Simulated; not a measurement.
# Electron bands of PtSe₂

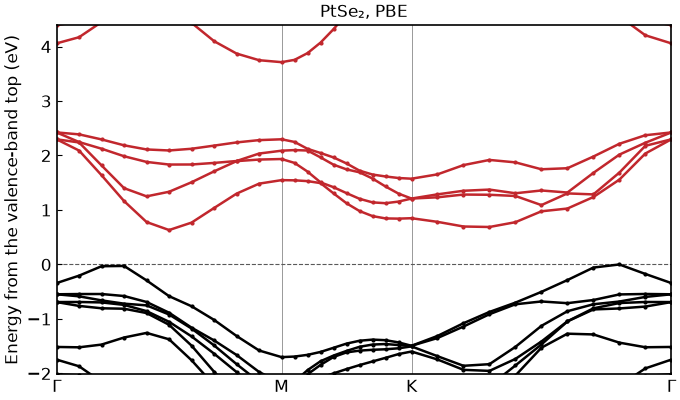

Two layers of PtSe₂, with a = 3.740 Å in the plane. These bands were computed with PBE (a plane-wave cutoff of 420 eV and 6 × 6 × 1 k-points). Dots are the computed points. Zero is the top of the valence band.

On the lines shown, the highest filled state is between Γ and K (about 20 % of the way from Γ), the lowest empty one between Γ and M (about 50 % of the way from Γ). The gap between them is 0.63 eV and indirect; the smallest vertical gap is 1.07 eV, between Γ and M (about 40 % of the way from Γ). Spin–orbit coupling is left out.

Run time: 1.7 s on 1 × NVIDIA GB200 (shared by up to 2 runs) with 32 threads of Arm Neoverse V2, shared host (SCF and bands, PBE, PtSe2, 6 atoms, k-mesh 6×6×1, cutoff 420 eV).
